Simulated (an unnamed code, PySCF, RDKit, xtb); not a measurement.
# Which structure has the formula AlSiH3BrOF?

Given the formula AlSiH3BrOF and nothing else, which arrangement of the atoms is the most stable in the gas at 298.15 K, and what are its properties?

Plan: many cheap relaxations first (GFN2-xTB), then density-functional screening, relaxation at B3LYP-D3(BJ)/def2-SVP, vibrations and a final energy. The numbers are computed, not measured.

7 further runs of the same task are left out: 7 set aside as unsound or not needed.

### 1 Possible bonding patterns

All bonding patterns within simple valence rules are listed by program: one Lewis structure each, at most two rings and one unusual centre or charged pair. O–O, O–halogen and N–halogen bonds and N–N–N chains are not drawn. That gives 38 candidates.

c009 [F][Al]([Br])[OH+][SiH2-]; c029 O[Si@H](F)[AlH][Br]; c044 F[Si@H](Br)[O][AlH2]; c085 [OH2+][SiH-][Al]([F])[Br]; c119 O[Si+](Br)[AlH2-][F]; c157 O[Si@H](Br)[AlH][F]; c201 [F][Al@H-]([Br])[O+]=[SiH2]; c268 F[SiH2][O][AlH][Br]; c280 F[Si@H]1[OH+][Al@@H-]1[Br]; c301 [OH][Al]([Br])[SiH2]F; c317 [OH][Al]([F])[SiH2]Br; c379 [F][AlH][OH+][SiH-]Br; c382 [OH][AlH2-][Si+](F)Br; c429 [F][Al@H-]1[OH+][Si@@H]1Br; c446 O[Si+](F)[AlH2-][Br]; c457 F/[SiH]=[O+]/[AlH2-][Br]; c458 [F][Al@-]1([Br])[OH+][SiH2]1; c492 [F][Al]([Br])[O][SiH3]; c493 F/[Si](Br)=[O+]/[AlH3-]; c511 [OH2+][Si-](F)[AlH][Br]; c512 [OH][Al@-]([F])([SiH2+])[Br]; c582 O[SiH2][Al]([F])[Br]; c600 [F][AlH2-]/[O+]=[SiH]\Br; c621 O[Si@](F)([AlH2])Br; c644 [F][AlH][O][SiH2]Br; c655 [F][Al@@H-]1[OH+][Si@@H]1Br; c676 [F][AlH2-]/[O+]=[SiH]/Br; c798 F/[SiH]=[O+]\[AlH2-][Br]; c804 [OH][AlH][Si@H](F)Br; c814 O[SiH+][Al@H-]([F])[Br]; c855 F[Si@@H]1[OH+][Al@@H-]1[Br]; c894 F[Si-](Br)[OH+][AlH2]; c912 F/[Si](Br)=[O+]\[AlH3-]; c945 F[SiH-][OH+][AlH][Br]; c961 [OH2+][Si-](Br)[AlH][F]; c975 [OH][Al@H-]([Br])[SiH+]F; c990 [OH][Al@H-]([F])[SiH+]Br; c992 F[Si@]1(Br)[OH+][AlH2-]1.

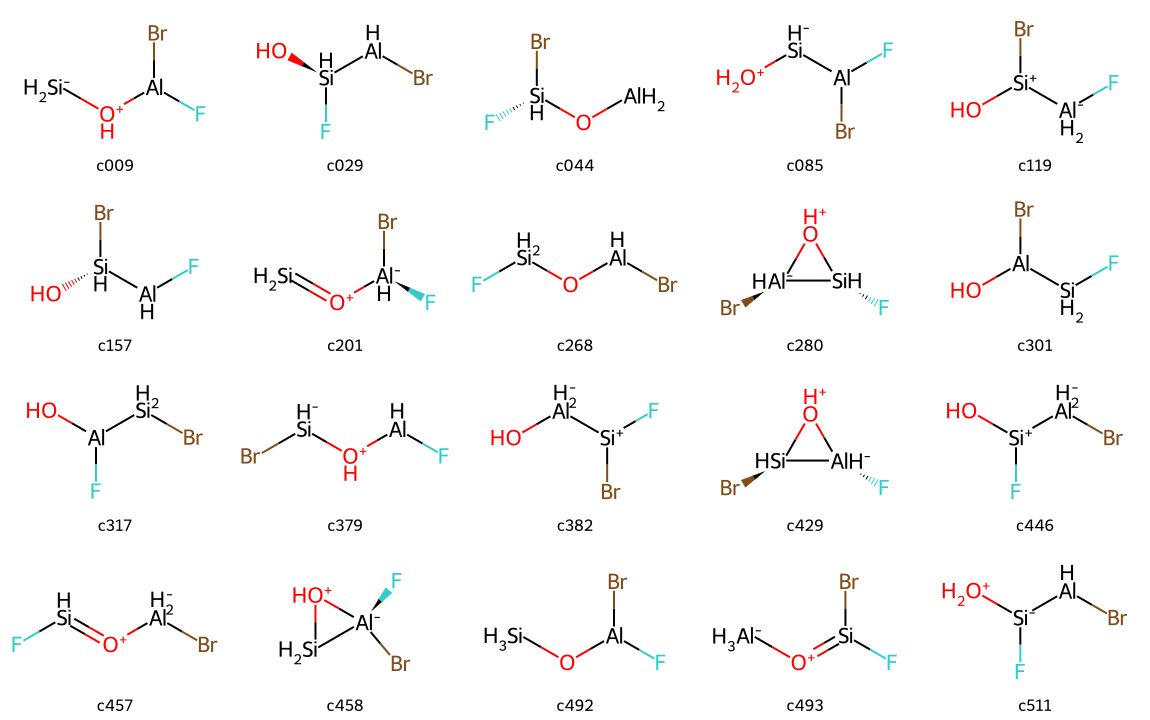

Structural formulas of the candidates (the first 20).

Candidates are built by distance geometry, with a force field where one applies, in up to four conformers (letters a to d). 6 starts with atoms placed at random are added, to find patterns that the rules miss.

### 2 Cheap relaxation of all starts

All 65 starts are relaxed the same way. One of them, c990a (enumerated, embedded by distance geometry and UFF), in full:

Contents of start.xyz:

```xyz
8
c990a
Al    -0.301435     1.024010    -2.270254
Br     2.872112     1.717412    -0.011482
F     -0.813094    -0.708824    -2.718984
O     -1.126488     1.602320    -0.809511
Si     2.089468     1.040903    -1.945169
H     -0.722075     2.445856    -0.623557
H     -0.664815     1.932837    -3.508750
H      2.987903     0.574249    -2.963755
```

Run with:

```sh
$ xtb start.xyz --gfn 2 --opt
```

What it wrote (excerpt; [...] marks lines left out):

```text
* xtb version 6.7.1
[...]
          :  # basis functions                  41          :
[...]
          :  # electrons                        30          :
[...]
          :  Hamiltonian                  GFN2-xTB          :
[...]
          :  net charge                          0          :
          :  unpaired electrons                  0          :
[...]
   *** convergence criteria satisfied after 23 iterations ***
[...]
   *** GEOMETRY OPTIMIZATION CONVERGED AFTER 70 ITERATIONS ***
[...]
   *** convergence criteria satisfied after 3 iterations ***
[...]
         ::                     SUMMARY                     ::
         :::::::::::::::::::::::::::::::::::::::::::::::::::::
         :: total energy             -17.420354699758 Eh    ::
         :: gradient norm              0.000900702146 Eh/a0 ::
         :: HOMO-LUMO gap              3.045787920167 eV    ::
         ::.................................................::
         :: SCC energy               -17.490834031839 Eh    ::
         :: -> isotropic ES            0.090239870777 Eh    ::
         :: -> anisotropic ES         -0.010832515131 Eh    ::
         :: -> anisotropic XC         -0.029815605209 Eh    ::
         :: -> dispersion             -0.006045931996 Eh    ::
         :: repulsion energy           0.070479332082 Eh    ::
         :: add. restraining           0.000000000000 Eh    ::
         :: total charge              -0.000000000000 e     ::
         :::::::::::::::::::::::::::::::::::::::::::::::::::::
[...]
        15        2.0000           -0.4035908             -10.9823 (HOMO)
        16                         -0.2916601              -7.9365 (LUMO)
[...]
          | TOTAL ENERGY              -17.420354699758 Eh   |
          | GRADIENT NORM               0.000900702146 Eh/α |
          | HOMO-LUMO GAP               3.045787920167 eV   |
           -------------------------------------------------
[...]
```

### 3 The minima found

64 of the 65 relaxations converged; 13 ended on a minimum already found. 51 distinct structures remain, the lowest 22 here:

| label | start | SMILES after | spin | energy (kcal/mol) | note |
| --- | --- | --- | --- | --- | --- |
| c492a | drawn | [F][Al]([Br])[O][SiH3] | singlet | 0.0 |  |
| c644a | drawn | [F][AlH][O][SiH2]Br | singlet | 3.5 |  |
| c268a | drawn | F[SiH2][O][AlH][Br] | singlet | 3.7 |  |
| c268b | drawn | F[SiH2][O][AlH][Br] | singlet | 4.3 |  |
| c201a | drawn | [F][Al@H-]([Br])[O+]=[SiH2] | singlet | 5.3 |  |
| c044a | drawn | F[Si@H](Br)[O][AlH2] | singlet | 22.3 |  |
| c044b | drawn | F[Si@H](Br)[O][AlH2] | singlet | 22.4 |  |
| c600a | drawn | [F][AlH2-]/[O+]=[SiH]\Br | singlet | 30.6 |  |
| c457a | drawn | F/[SiH]=[O+]/[AlH2-][Br] | singlet | 30.9 |  |
| c798a | drawn | F/[SiH]=[O+]\[AlH2-][Br] | singlet | 31.0 |  |
| c676a | drawn | [F][AlH2-]/[O+]=[SiH]/Br | singlet | 31.7 |  |
| c338 | random | [OH][SiH][AlH]([F])[Br] ‡ | singlet | 38.4 |  |
| c814a | drawn | [OH][SiH][AlH]([F])[Br] ‡ | singlet | 38.7 |  |
| c458a | drawn | [OH][Al]([F])([SiH2])[Br] ‡ | singlet | 39.7 | bonds changed |
| c945b | drawn | [F][AlH]1([Br])[OH][SiH]1 ‡ | singlet | 39.8 | bonds changed |
| c512a | drawn | [OH][Al]([F])([SiH2])[Br] ‡ | singlet | 41.4 |  |
| c009b | drawn | [OH][Al]([F])([SiH2])[Br] ‡ | singlet | 41.4 | bonds changed |
| c317a | drawn | [OH][Al]([F])[SiH2]Br | singlet | 42.2 |  |
| c429a | drawn | [OH][AlH]([F])[SiH][Br] ‡ | singlet | 43.8 | bonds changed |
| c990a | drawn | [OH][AlH]([F])[SiH][Br] ‡ | singlet | 43.8 |  |
| c379a | drawn | [OH][AlH]([F])[SiH][Br] ‡ | singlet | 45.1 | bonds changed |
| c379c | drawn | [F][AlH]([Br])[OH][SiH] ‡ | singlet | 45.1 | bonds changed |

‡ marks the bonded skeleton alone, with all bonds drawn single: no Lewis structure was assigned that passes a check against the bond lengths.

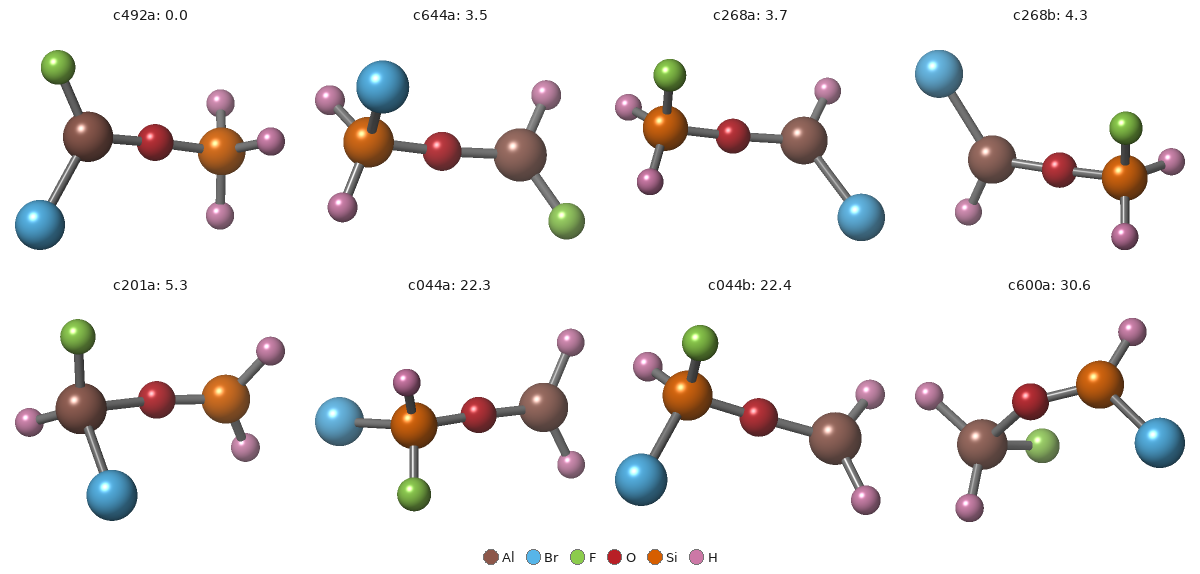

The 8 lowest minima that did not fall apart, with their GFN2-xTB energies in kcal/mol.

### 4 Single points on the low minima

A choice of the minima (the low ones first, few conformers of a pattern, up to a cap) and the lowest that fell apart get a single point at r2SCAN-D4/def2-SVP on the tight-binding geometry, and one at HF/STO-3G for comparison. The lowest singlets are also tried as triplets at the same geometry (label ending in t). The first, c492a:

Contents of input.yaml:

```yaml
crystal:
  periodic: [false, false, false]
  atoms:
    - {symbol: Al, position_ang: [0.756078, -0.654725, 2.398167]}
    - {symbol: Br, position_ang: [1.662558, -2.690025, 2.340038]}
    - {symbol: F, position_ang: [0.585710, 0.163406, 3.813279]}
    - {symbol: O, position_ang: [0.249428, 0.024595, 0.977601]}
    - {symbol: Si, position_ang: [-0.230341, 0.647242, -0.467937]}
    - {symbol: H, position_ang: [-0.383678, -0.505882, -1.353046]}
    - {symbol: H, position_ang: [-1.488203, 1.334036, -0.191758]}
    - {symbol: H, position_ang: [0.850249, 1.544421, -0.873564]}
basis:
  gaussian: {orbitals: def2-SVP}
hamiltonian: {xc: {name: r2SCAN}, dispersion: d4}
scf: {lower_state_search: "off"}
output: {orbitals: {seedname: orbitals}}
```

Run with:

```sh
$ dft run input.yaml --threads 2 --pin off --max-ram 4350MiB --events-out events.jsonl --progress --plain --runs-dir runs
```

What it wrote (excerpt; [...] marks lines left out):

```text
Warning: RAYON_NUM_THREADS=2 ignored (pool sized by the plan → 2); use --threads N
Functional definition: r2SCAN
  name "r2SCAN"
[...]
1199 factors; their error is unknown
[...]
mean field -89319.31352295 eV, -3282.4242291633 hartree, gradient 3.3e-6 eV, S^2 0.000000; 0 other end points of the search recorded, 0 dependent functions left out
reference -89319.31353501 eV, -3282.4242296063 hartree; 41, 41 occupied and 70, 70 virtual orbitals, 1199 factors
Total energy: -89319.35990872 eV, -3282.4259338087 hartree
Checks for a lower state left out: stability, starts, cluster_reference, orbital_swaps, neighbouring_geometries, increment
```

It took 1 s on 2 threads of Intel Xeon 6975P-C (Granite Rapids), shared host.

Relative energies in kcal/mol, each column from its lowest structure that stays in one piece:

| label | SMILES | spin | GFN2-xTB | HF/STO-3G | r2SCAN-D4/def2-SVP |
| --- | --- | --- | --- | --- | --- |
| c492a | [F][Al]([Br])[O][SiH3] | singlet | 0.0 | 0.0 | 0.0 |
| c268a | F[SiH2][O][AlH][Br] | singlet | 3.7 | 12.8 | 7.9 |
| c268b | F[SiH2][O][AlH][Br] | singlet | 4.3 | 13.3 | 8.0 |
| c644a | [F][AlH][O][SiH2]Br | singlet | 3.5 | 17.9 | 13.1 |
| c044a | F[Si@H](Br)[O][AlH2] | singlet | 22.3 | 30.3 | 22.8 |
| c044b | F[Si@H](Br)[O][AlH2] | singlet | 22.4 | 30.4 | 22.9 |
| c201a | [F][Al@H-]([Br])[O+]=[SiH2] | singlet | 5.3 | 55.1 | 45.6 |
| c818 | [BrH].[OH][Al]([F])[SiH] ‡ | singlet | 103.2 | 156.2 | 114.9 |
| c492at | [F][Al]([Br])[O][SiH3] | triplet | – | – | 137.9 |
| c268at | F[SiH2][O][AlH][Br] | triplet | – | – | 142.1 |

‡ marks the bonded skeleton alone, with all bonds drawn single: no Lewis structure was assigned that passes a check against the bond lengths.

### 5 A second chance for lost patterns

Some ordinary bonding patterns rearranged or fell apart under GFN2-xTB. Their starts are relaxed at r2SCAN-D4/def2-SVP instead (label ending in r). The first, c029ar:

Contents of input.yaml:

```yaml
crystal:
  periodic: [false, false, false]
  atoms:
    - {symbol: Al, position_ang: [0.818718, 1.593139, -0.787153]}
    - {symbol: Br, position_ang: [-0.219062, 0.947524, -2.816928]}
    - {symbol: F, position_ang: [-1.744843, 2.439272, 1.144828]}
    - {symbol: O, position_ang: [-0.832394, -0.186315, 1.510883]}
    - {symbol: Si, position_ang: [-0.372821, 1.416018, 1.236611]}
    - {symbol: H, position_ang: [-0.059907, -0.662023, 1.661211]}
    - {symbol: H, position_ang: [0.467828, 1.865530, 2.314812]}
    - {symbol: H, position_ang: [2.356829, 2.087762, -0.838041]}
basis:
  gaussian:
    orbitals: def2-SVP
magnetization:
  spin_polarized: false
hamiltonian:
  xc: r2scan
  dispersion: d4
scf:
  lower_state_search: off
relax:
  f_tol: 0.01
output: {orbitals: {seedname: orbitals}}
```

Run with:

```sh
$ dft run input.yaml --threads 2 --pin off --max-ram 4350MiB --events-out events.jsonl --progress --plain --runs-dir runs
```

What it wrote (excerpt; [...] marks lines left out):

```text
Warning: RAYON_NUM_THREADS=2 ignored (pool sized by the plan → 2); use --threads N
[...]
Functional definition: r2SCAN
  name "r2SCAN"
[...]
1199 factors; their error is unknown
[...]
mean field -89316.64190405 eV, -3282.3260489797 hartree, gradient 2.6e-6 eV, S^2 0.000000; 0 other end points of the search recorded, 0 dependent functions left out
[...]
reference -89316.64191483 eV, -3282.3260493758 hartree; 41, 41 occupied and 70, 70 virtual orbitals, 1199 factors
[...]
Atom 4 at    -0.242082     1.376676     1.199894 Å, force    -0.001770     0.005901    -0.001458 eV/Å
Atom 5 at    -0.683860    -0.621829     2.211164 Å, force    -0.001293    -0.001274     0.001852 eV/Å
Atom 6 at     0.349252     2.001260     2.426899 Å, force     0.000389     0.000488     0.000954 eV/Å
Atom 7 at     2.457989     2.012779    -1.141114 Å, force     0.001059     0.000380    -0.000229 eV/Å
Dipole moment:     0.242748    -0.086321     0.455442 e Å
Checks for a lower state left out: stability, starts, cluster_reference, orbital_swaps, neighbouring_geometries, increment
```

It took 42 s on 2 threads of Intel Xeon 6975P-C (Granite Rapids), shared host.

Energies at r2SCAN-D4/def2-SVP after that relaxation, from the lowest structure of the screen (which was not relaxed at this level):

| label | SMILES | spin | energy (kcal/mol) |
| --- | --- | --- | --- |
| c029ar | O[Si@H](F)[AlH][Br] | singlet | 47.8 |
| c621ar | O[Si@](F)([AlH2])Br | singlet | 60.7 |

(Continued in part 2 of 3.)
